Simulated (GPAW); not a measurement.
SiH₂SF: molecular dynamics

- system: SiH₂SF, multiplicity 2
- method: AM05/dzp, UKS, scalar-relativistic datasets (GPAW 26.7.0)

The geometry comes from this level: PBE0-D4/def2-TZVP.

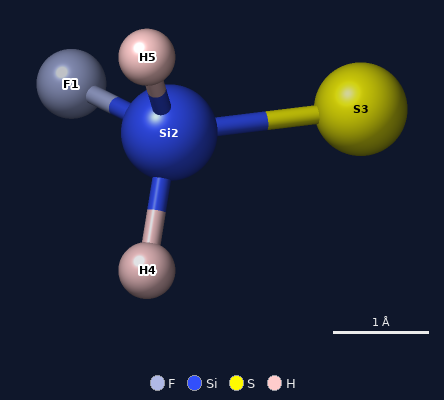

Figure 1. The starting structure (ball-and-stick view, seen at a tilt; atoms are numbered from 1 in the order of the input). Bond lengths as drawn: F–Si 1.60 Å, H–Si 1.48 Å and S–Si 2.10 Å.

**Input (molecule.py)**
```python
import numpy as np
from ase import Atoms, units
from ase.md.nvtberendsen import NVTBerendsen
from ase.md.velocitydistribution import MaxwellBoltzmannDistribution, Stationary, ZeroRotation
from gpaw import GPAW, setup_paths
from gpaw.atom.configurations import parameters
from gpaw.atom.generator import Generator
from gpaw.utilities.adjust_cell import adjust_cell

# Atomic positions
atoms = Atoms('FSiSHH',
    positions=[[ -0.324300,  -0.023300,   1.585400],
               [  0.086000,  -0.081000,   0.044500],
               [ -1.148000,   1.061300,  -1.211000],
               [ -0.023500,  -1.493100,  -0.391000],
               [  1.459700,   0.462600,  -0.069300]])
adjust_cell(atoms, 4.5, h=0.18)
atoms.set_initial_magnetic_moments([0.333333, 0.333333, 0.333333, 0.0, 0.0])

# Generate the setups first
for symbol in ['F', 'H', 'S', 'Si']:
    Generator(symbol, xcname='AM05', scalarrel=True, nofiles=True, txt=None).run(**parameters[symbol])
setup_paths.insert(0, '.')

# DFT calculator
calc = GPAW(mode='lcao',
            basis='dzp',
            h=0.18,
            xc='AM05',
            occupations={'name': 'fermi-dirac', 'width': 0.0, 'fixmagmom': True},
            maxiter=120,
            symmetry='off',
            txt='molecule.txt')
atoms.calc = calc

rng = np.random.default_rng(371)
MaxwellBoltzmannDistribution(atoms, temperature_K=500, rng=rng)
Stationary(atoms)
ZeroRotation(atoms)
dyn = NVTBerendsen(atoms, timestep=1.0 * units.fs, temperature_K=500, taut=50 * units.fs, trajectory='md.traj', logfile='-')
dyn.run(30)
```

Launched with:
```bash
python3 molecule.py
```

**Output**
```
DeprecationWarning: Use thermalize_momenta
Time[ps]      Etot[eV]     Epot[eV]     Ekin[eV]    T[K]
0.0000         -19.0980     -19.3390       0.2410   372.8
0.0010         -19.0957     -19.3171       0.2214   342.6
0.0020         -19.0927     -19.2897       0.1971   304.9
0.0030         -19.0895     -19.2645       0.1750   270.8
0.0040         -19.0861     -19.2437       0.1576   243.8
0.0050         -19.0825     -19.2246       0.1422   220.0
0.0060         -19.0781     -19.2037       0.1257   194.4
0.0070         -19.0734     -19.1820       0.1087   168.1
0.0080         -19.0681     -19.1625       0.0944   146.1
0.0090         -19.0627     -19.1492       0.0865   133.9
0.0100         -19.0574     -19.1442       0.0868   134.3
0.0110         -19.0525     -19.1472       0.0947   146.5
0.0120         -19.0478     -19.1563       0.1085   167.8
0.0130         -19.0434     -19.1703       0.1268   196.3
0.0140         -19.0400     -19.1897       0.1497   231.6
0.0150         -19.0372     -19.2126       0.1754   271.4
0.0160         -19.0346     -19.2338       0.1993   308.3
0.0170         -19.0323     -19.2484       0.2161   334.4
0.0180         -19.0303     -19.2563       0.2260   349.7
0.0190         -19.0281     -19.2627       0.2346   362.9
0.0200         -19.0261     -19.2702       0.2441   377.7
0.0210         -19.0243     -19.2756       0.2513   388.9
0.0220         -19.0227     -19.2742       0.2515   389.1
0.0230         -19.0203     -19.2627       0.2424   375.0
0.0240         -19.0169     -19.2434       0.2266   350.6
0.0250         -19.0130     -19.2211       0.2081   321.9
0.0260         -19.0090     -19.1993       0.1903   294.5
0.0270         -19.0048     -19.1795       0.1747   270.3
0.0280         -19.0008     -19.1621       0.1613   249.6
0.0290         -18.9966     -19.1482       0.1516   234.5
0.0300         -18.9927     -19.1414       0.1487   230.0
```

**Trajectory as extended XYZ (Å, eV, eV/Å), 19 of the 31 frames kept, from step=0 to step=30**
```
5
Properties=species:S:1:pos:R:3:forces:R:3 step=0 time_fs=0.0 energy=-19.33900 temperature=372.8
F     5.6399    6.3126    7.5182   -0.2946   0.0188   1.4087
Si    6.0502    6.2549    5.9773   -0.1972   0.3203  -1.0494
S     4.8162    7.3972    4.7218   -0.0244   0.0092  -0.1153
H     5.9406    4.8428    5.5418    0.0090  -0.5223  -0.2114
H     7.4238    6.7985    5.8635    0.5355   0.1608  -0.0905
5
Properties=species:S:1:pos:R:3:forces:R:3 step=2 time_fs=2.0 energy=-19.28972 temperature=304.9
F     5.6471    6.3099    7.5100   -0.5525   0.0782   1.8936
Si    6.0414    6.2616    5.9767   -0.3606  -0.5889  -1.2777
S     4.8193    7.3952    4.7236   -0.1084   0.0375  -0.2412
H     5.9692    4.7957    5.5906   -0.0102   0.0504  -0.1872
H     7.4016    6.7737    5.9284    1.0307   0.3962  -0.2577
5
Properties=species:S:1:pos:R:3:forces:R:3 step=3 time_fs=3.0 energy=-19.26445 temperature=270.8
F     5.6504    6.3086    7.5073   -0.6441   0.1006   2.0628
Si    6.0368    6.2647    5.9758   -0.1825  -0.9189  -1.3417
S     4.8208    7.3942    4.7244   -0.1418   0.0509  -0.2988
H     5.9835    4.7712    5.6126   -0.0273   0.3403  -0.1810
H     7.4044    6.7665    5.9579    0.9937   0.3998  -0.3119
5
Properties=species:S:1:pos:R:3:forces:R:3 step=5 time_fs=5.0 energy=-19.22463 temperature=220.0
F     5.6561    6.3061    7.5051   -0.7520   0.1226   2.2061
Si    6.0275    6.2701    5.9725    0.6188  -1.2091  -1.2596
S     4.8238    7.3923    4.7258   -0.1997   0.0898  -0.4032
H     6.0116    4.7338    5.6524   -0.0647   0.7309  -0.2115
H     7.4367    6.7632    6.0087    0.4049   0.2224  -0.4189
5
Properties=species:S:1:pos:R:3:forces:R:3 step=7 time_fs=7.0 energy=-19.18203 temperature=168.1
F     5.6603    6.3038    7.5073   -0.7597   0.1370   2.0616
Si    6.0187    6.2739    5.9674    1.4639  -1.1466  -0.8695
S     4.8266    7.3905    4.7267   -0.2545   0.1547  -0.4975
H     6.0378    4.7233    5.6857   -0.0987   0.8044  -0.2846
H     7.4853    6.7687    6.0452   -0.3459   0.0030  -0.5121
5
Properties=species:S:1:pos:R:3:forces:R:3 step=8 time_fs=8.0 energy=-19.16248 temperature=146.1
F     5.6619    6.3027    7.5101   -0.7329   0.1454   1.9010
Si    6.0149    6.2753    5.9643    1.7547  -1.0303  -0.5787
S     4.8279    7.3896    4.7270   -0.2853   0.1982  -0.5429
H     6.0499    4.7298    5.6991   -0.1100   0.7078  -0.3376
H     7.5069    6.7722    6.0570   -0.6360  -0.0707  -0.5466
5
Properties=species:S:1:pos:R:3:forces:R:3 step=10 time_fs=10.0 energy=-19.14420 temperature=134.3
F     5.6641    6.3008    7.5187   -0.6359   0.1567   1.4868
Si    6.0090    6.2771    5.9574    2.0196  -0.6451   0.1294
S     4.8304    7.3880    4.7270   -0.3611   0.3017  -0.6348
H     6.0718    4.7624    5.7170   -0.1233   0.2617  -0.4561
H     7.5313    6.7775    6.0659   -0.9268  -0.1237  -0.5833
5
Properties=species:S:1:pos:R:3:forces:R:3 step=12 time_fs=12.0 energy=-19.15628 temperature=167.8
F     5.6651    6.2990    7.5309   -0.5001   0.1492   0.8814
Si    6.0055    6.2782    5.9504    1.9098  -0.1377   0.9007
S     4.8325    7.3866    4.7263   -0.4599   0.4135  -0.7263
H     6.0903    4.8068    5.7185   -0.1283  -0.3961  -0.5647
H     7.5217    6.7788    6.0530   -0.8486  -0.0667  -0.5536
5
Properties=species:S:1:pos:R:3:forces:R:3 step=13 time_fs=13.0 energy=-19.17028 temperature=196.3
F     5.6652    6.2983    7.5380   -0.4264   0.1340   0.5578
Si    6.0047    6.2786    5.9472    1.7254   0.0574   1.2571
S     4.8334    7.3861    4.7256   -0.5166   0.4647  -0.7676
H     6.0981    4.8258    5.7114   -0.1316  -0.6964  -0.5994
H     7.5041    6.7784    6.0383   -0.6840  -0.0004  -0.5256
5
Properties=species:S:1:pos:R:3:forces:R:3 step=15 time_fs=15.0 energy=-19.21256 temperature=271.4
F     5.6648    6.2969    7.5532   -0.2561   0.1002   0.0188
Si    6.0049    6.2795    5.9420    1.1100   0.0117   1.7989
S     4.8348    7.3855    4.7235   -0.6305   0.5424  -0.8258
H     6.1103    4.8427    5.6800   -0.1557  -0.8905  -0.5630
H     7.4510    6.7787    5.9939   -0.0785   0.2149  -0.4204
5
Properties=species:S:1:pos:R:3:forces:R:3 step=17 time_fs=17.0 energy=-19.24838 temperature=334.4
F     5.6639    6.2957    7.5687   -0.0902   0.0433  -0.5694
Si    6.0065    6.2805    5.9392    0.3202  -0.6637   2.0330
S     4.8355    7.3856    4.7204   -0.7140   0.5686  -0.8294
H     6.1167    4.8275    5.6266   -0.1992  -0.4374  -0.3652
H     7.3945    6.7876    5.9326    0.6834   0.4621  -0.3054
5
Properties=species:S:1:pos:R:3:forces:R:3 step=18 time_fs=18.0 energy=-19.25631 temperature=349.7
F     5.6634    6.2952    7.5761   -0.0150   0.0039  -0.7654
Si    6.0076    6.2807    5.9389    0.0144  -1.0573   2.0375
S     4.8355    7.3859    4.7184   -0.7335   0.5599  -0.8030
H     6.1172    4.8122    5.5940   -0.2185  -0.0849  -0.2088
H     7.3741    6.7983    5.8972    0.9370   0.5415  -0.2485
5
Properties=species:S:1:pos:R:3:forces:R:3 step=20 time_fs=20.0 energy=-19.27021 temperature=377.7
F     5.6623    6.2941    7.5898    0.1614  -0.0446  -1.1272
Si    6.0097    6.2799    5.9402   -0.0842  -1.4936   1.8455
S     4.8349    7.3870    4.7138   -0.7136   0.5038  -0.6929
H     6.1119    4.7824    5.5235   -0.2215   0.5435   0.1185
H     7.3608    6.8356    5.8191    0.8567   0.4517  -0.1120
5
Properties=species:S:1:pos:R:3:forces:R:3 step=22 time_fs=22.0 energy=-19.27423 temperature=389.1
F     5.6616    6.2930    7.6013    0.3043  -0.0936  -1.3682
Si    6.0118    6.2771    5.9441    0.3431  -1.2989   1.4209
S     4.8334    7.3887    4.7083   -0.6146   0.4155  -0.5187
H     6.0982    4.7726    5.4568   -0.1732   0.8435   0.4021
H     7.3787    6.8901    5.7363    0.1520   0.0852   0.1042
5
Properties=species:S:1:pos:R:3:forces:R:3 step=23 time_fs=23.0 energy=-19.26272 temperature=375.0
F     5.6614    6.2923    7.6061    0.3629  -0.1143  -1.4128
Si    6.0130    6.2750    5.9468    0.5596  -1.0270   1.1671
S     4.8323    7.3898    4.7053   -0.5453   0.3645  -0.4155
H     6.0887    4.7795    5.4283   -0.1302   0.8378   0.5002
H     7.3917    6.9198    5.6955   -0.2176  -0.1310   0.2449
5
Properties=species:S:1:pos:R:3:forces:R:3 step=25 time_fs=25.0 energy=-19.22109 temperature=321.9
F     5.6616    6.2909    7.6135    0.4598  -0.1418  -1.4543
Si    6.0159    6.2699    5.9534    0.7607  -0.2669   0.7111
S     4.8297    7.3923    4.6988   -0.3993   0.2681  -0.2184
H     6.0660    4.8169    5.3855   -0.0383   0.5336   0.5660
H     7.4085    6.9745    5.6213   -0.7360  -0.4596   0.5005
5
Properties=species:S:1:pos:R:3:forces:R:3 step=27 time_fs=27.0 energy=-19.17947 temperature=270.3
F     5.6628    6.2891    7.6179    0.5053  -0.1666  -1.4404
Si    6.0200    6.2643    5.9610    0.6324   0.6826   0.4446
S     4.8266    7.3951    4.6920   -0.2733   0.1864  -0.0358
H     6.0412    4.8748    5.3628    0.0477  -0.1263   0.4499
H     7.3977    7.0131    5.5645   -0.8597  -0.6122   0.6554
5
Properties=species:S:1:pos:R:3:forces:R:3 step=28 time_fs=28.0 energy=-19.16210 temperature=249.6
F     5.6638    6.2881    7.6190    0.5109  -0.1755  -1.4005
Si    6.0223    6.2618    5.9651    0.4665   1.1576   0.3905
S     4.8249    7.3966    4.6886   -0.2232   0.1485   0.0515
H     6.0290    4.9042    5.3580    0.0726  -0.5479   0.3290
H     7.3798    7.0242    5.5446   -0.7890  -0.6082   0.6982
5
Properties=species:S:1:pos:R:3:forces:R:3 step=30 time_fs=30.0 energy=-19.14136 temperature=230.0
F     5.6665    6.2858    7.6192    0.4909  -0.1850  -1.2474
Si    6.0276    6.2580    5.9738   -0.0704   1.7408   0.3255
S     4.8213    7.3999    4.6815   -0.1504   0.0672   0.2178
H     6.0064    4.9444    5.3561    0.0934  -1.1855   0.0977
H     7.3219    7.0296    5.5243   -0.3437  -0.4534   0.6867
```

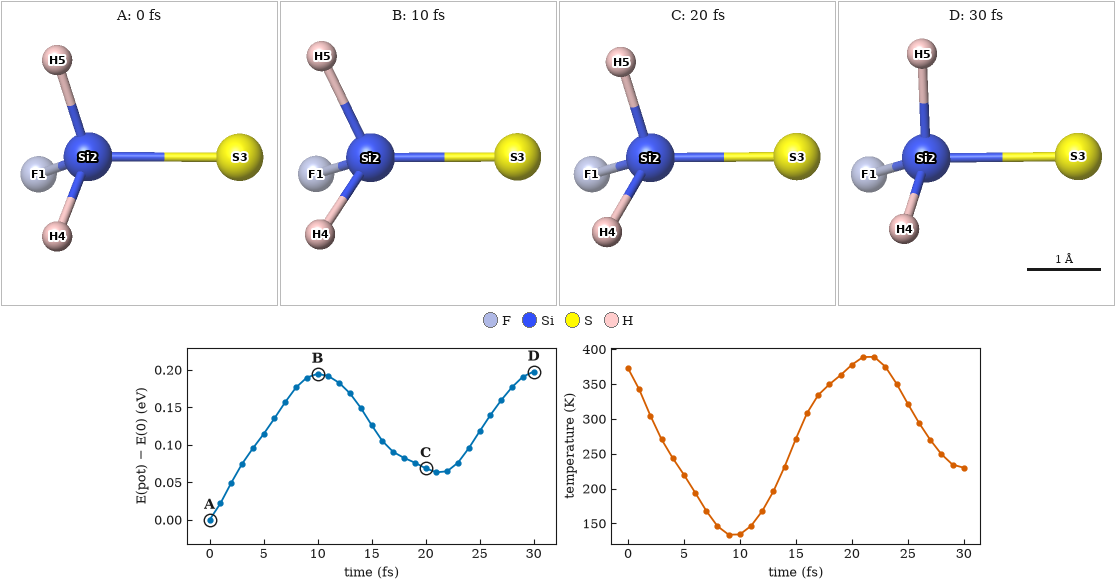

Figure 2. Frames of the molecular dynamics (ball-and-stick, seen at a tilt) above the curves, on which the letters mark them. The trajectory kept here has 31 frames over 30 fs. The temperature starts at 373 K, ranges from 134 to 389 K and averages 319 K over the second half. The potential energy ends 0.198 eV above its first value. After an unweighted best fit of the last frame on the first, the root-mean-square displacement is 0.15 Å.

**Key numbers**

| quantity | value |
| --- | --- |
| outcome | finished |
| mean temperature over the second half | 319 K |
| trajectory | 31 frames kept, 30 fs |
| basis functions (step not recorded) | 49 |
| hardware | 1 thread of Arm Neoverse V2, 24 GiB of memory available, shared host |
| wall time | 8.8 min |
| peak memory | 1.1 GiB |

Further notes kept with the run: datasets made with stock radii, not tested. So short a trajectory is not equilibrated.
